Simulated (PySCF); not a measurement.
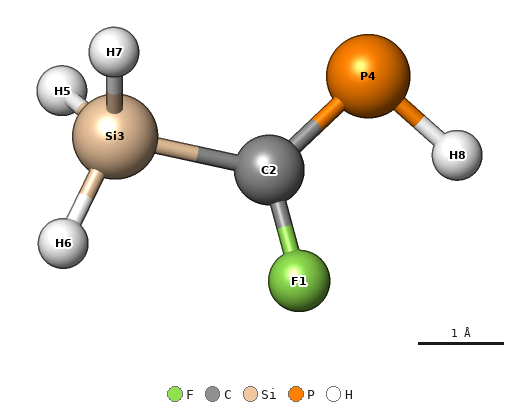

*The input geometry (ball-and-stick view, seen at a tilt; atoms are numbered from 1 in the order of the input).*

## CH₄FPSi: property calculation

System: CH₄FPSi.
Method: TPSSh/aug-cc-pVDZ, RKS (PySCF 2.14.0).

The geometry comes from this level: GFN2-xTB.

Input (run.py)
```python
import numpy
from pyscf import gto, scf, dft, lo

mol = gto.Mole()
mol.atom = 'input.xyz'
mol.max_memory = 1860
mol.basis = 'aug-cc-pvdz'
mol.charge = 0
mol.verbose = 3
mol.spin = 0
mol.build()

mf = dft.RKS(mol, xc='tpssh')
mf.conv_tol = 1e-10
mf.grids.level = 8
mf.kernel()
if not mf.converged:
    mf = mf.newton().run(mf.mo_coeff, mf.mo_occ)

e_final = mf.e_tot
print('Final energy', e_final)
dip = mf.dip_moment()
pop, q = mf.mulliken_pop()
quad = mf.quad_moment()
occ = mf.mo_coeff[:, mf.mo_occ > 0]
iaos = lo.vec_lowdin(lo.iao.iao(mol, occ), mf.get_ovlp())
c = iaos.T @ mf.get_ovlp() @ occ
pop_iao, q_iao = scf.hf.mulliken_pop(lo.iao.reference_mol(mol), (c * mf.mo_occ[mf.mo_occ > 0]) @ c.T, numpy.eye(c.shape[0]), verbose=0)
print('IAO charges', numpy.round(q_iao, 4))
```

File input.xyz
```
8

F     -0.546240    -0.592320     1.614240
C     -0.205290    -0.539460     0.298140
Si     0.362990     1.165550    -0.318620
P     -0.315880    -1.942890    -0.625010
H     -0.555480     1.593170    -1.374050
H      0.316640     2.057970     0.835960
H      1.720360     1.024740    -0.845260
H     -0.777100    -2.766740     0.414590
```

Machine: 1 thread of Arm Neoverse V1, 24 GiB of memory available, shared host.

Launch command:
```bash
OMP_NUM_THREADS=1 python run.py
```

What the program printed
```
converged SCF energy = -771.200937951605
Final energy -771.2009379516052
Dipole moment(X, Y, Z, Debye):  0.24565,  0.72882, -0.27242
 ** Mulliken pop  **
pop of  0 F 1s            2.00645
pop of  0 F 2s            0.90190
pop of  0 F 3s            1.05376
pop of  0 F 4s            0.14462
pop of  0 F 2px           1.14895
pop of  0 F 2py           1.20933
pop of  0 F 2pz           0.95691
pop of  0 F 3px           0.66950
pop of  0 F 3py           0.69922
pop of  0 F 3pz           0.52537
pop of  0 F 4px           0.03051
pop of  0 F 4py           0.04112
pop of  0 F 4pz           0.03064
pop of  0 F 3dxy          0.00007
pop of  0 F 3dyz          0.00091
pop of  0 F 3dz^2         0.00242
pop of  0 F 3dxz          0.00126
pop of  0 F 3dx2-y2       0.00007
pop of  0 F 4dxy          0.00060
pop of  0 F 4dyz          0.00812
pop of  0 F 4dz^2         0.00561
pop of  0 F 4dxz          0.00675
pop of  0 F 4dx2-y2       0.00078
pop of  1 C 1s            2.01436
pop of  1 C 2s            0.70183
pop of  1 C 3s            0.61930
pop of  1 C 4s           -0.06519
pop of  1 C 2px           0.56131
pop of  1 C 2py           0.79476
pop of  1 C 2pz           0.53895
pop of  1 C 3px           0.39236
pop of  1 C 3py           0.14440
pop of  1 C 3pz           0.04267
pop of  1 C 4px           0.03495
pop of  1 C 4py          -0.02512
pop of  1 C 4pz          -0.02646
pop of  1 C 3dxy          0.00705
pop of  1 C 3dyz          0.02689
pop of  1 C 3dz^2         0.03221
pop of  1 C 3dxz          0.02206
pop of  1 C 3dx2-y2       0.00593
pop of  1 C 4dxy          0.01234
pop of  1 C 4dyz         -0.02942
pop of  1 C 4dz^2         0.00225
pop of  1 C 4dxz          0.01261
pop of  1 C 4dx2-y2       0.01069
pop of  2 Si 1s           2.00010
pop of  2 Si 2s           2.03593
pop of  2 Si 3s           0.74639
pop of  2 Si 4s           0.53942
pop of  2 Si 5s          -0.09386
pop of  2 Si 2px          2.00554
pop of  2 Si 2py          2.00668
pop of  2 Si 2pz          2.00572
pop of  2 Si 3px          0.53727
pop of  2 Si 3py          0.49919
pop of  2 Si 3pz          0.54379
pop of  2 Si 4px          0.35839
pop of  2 Si 4py          0.28768
pop of  2 Si 4pz          0.46645
pop of  2 Si 5px          0.00724
pop of  2 Si 5py          0.01276
pop of  2 Si 5pz          0.01963
pop of  2 Si 3dxy         0.03227
pop of  2 Si 3dyz         0.06662
pop of  2 Si 3dz^2        0.02740
pop of  2 Si 3dxz         0.04929
pop of  2 Si 3dx2-y2      0.06279
pop of  2 Si 4dxy        -0.00827
pop of  2 Si 4dyz         0.00696
pop of  2 Si 4dz^2        0.01085
pop of  2 Si 4dxz         0.02693
pop of  2 Si 4dx2-y2      0.00233
pop of  3 P 1s            2.00015
pop of  3 P 2s            2.04369
pop of  3 P 3s            0.86730
pop of  3 P 4s            1.07371
pop of  3 P 5s            0.05909
pop of  3 P 2px           2.00312
pop of  3 P 2py           2.00507
pop of  3 P 2pz           2.00409
pop of  3 P 3px           0.53431
pop of  3 P 3py           0.55600
pop of  3 P 3pz           0.69085
pop of  3 P 4px           0.46588
pop of  3 P 4py           0.33912
pop of  3 P 4pz           0.49275
pop of  3 P 5px           0.00935
pop of  3 P 5py          -0.00077
pop of  3 P 5pz           0.01992
pop of  3 P 3dxy          0.01791
pop of  3 P 3dyz          0.06161
pop of  3 P 3dz^2         0.01375
pop of  3 P 3dxz          0.01561
pop of  3 P 3dx2-y2       0.01666
pop of  3 P 4dxy         -0.00533
pop of  3 P 4dyz         -0.00445
pop of  3 P 4dz^2        -0.00759
pop of  3 P 4dxz          0.00063
pop of  3 P 4dx2-y2      -0.01459
pop of  4 H 1s            0.74852
pop of  4 H 2s            0.06533
pop of  4 H 3s            0.01685
pop of  4 H 2px           0.00429
pop of  4 H 2py           0.00165
pop of  4 H 2pz           0.00533
pop of  4 H 3px          -0.00637
pop of  4 H 3py           0.00603
pop of  4 H 3pz           0.00687
pop of  5 H 1s            0.74865
pop of  5 H 2s            0.04887
pop of  5 H 3s            0.00754
pop of  5 H 2px           0.00103
pop of  5 H 2py           0.00403
pop of  5 H 2pz           0.00616
pop of  5 H 3px           0.00647
pop of  5 H 3py           0.01006
pop of  5 H 3pz          -0.01001
pop of  6 H 1s            0.74858
pop of  6 H 2s            0.06367
pop of  6 H 3s            0.01654
pop of  6 H 2px           0.00815
pop of  6 H 2py           0.00103
pop of  6 H 2pz           0.00210
pop of  6 H 3px          -0.00339
pop of  6 H 3py          -0.00016
pop of  6 H 3pz           0.01014
pop of  7 H 1s            0.73829
pop of  7 H 2s           -0.02827
pop of  7 H 3s            0.00003
pop of  7 H 2px           0.00424
pop of  7 H 2py           0.00543
pop of  7 H 2pz           0.00871
pop of  7 H 3px           0.00386
pop of  7 H 3py          -0.01187
pop of  7 H 3pz          -0.02738
 ** Mulliken atomic charges  **
charge of    0F =     -0.44488
charge of    1C =      0.16924
charge of    2Si =     -0.25548
charge of    3P =     -0.25785
charge of    4H =      0.15150
charge of    5H =      0.17718
charge of    6H =      0.15333
charge of    7H =      0.30695
Traceless quadrupole moment (Debye*A):

IAO charges [-0.2578 -0.1902  0.6292  0.1521 -0.1103 -0.1076 -0.1101 -0.0051]
```

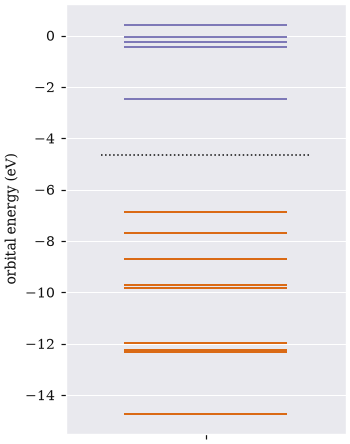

*Orbital energies near the frontier; the dotted line parts filled from empty levels, and levels within 0.02 eV of each other stand side by side.*

Highest filled −6.86 eV, lowest empty −2.48 eV, 4.38 eV apart.

Results in brief

| quantity | value |
| --- | --- |
| outcome | converged |
| total energy | −771.200938 hartree |
| basis functions | 136 |
| HOMO | −6.86 eV |
| LUMO | −2.48 eV |
| dipole moment | 0.82 D |
| wall time | 3.3 min |
| peak memory | 0.92 GiB |
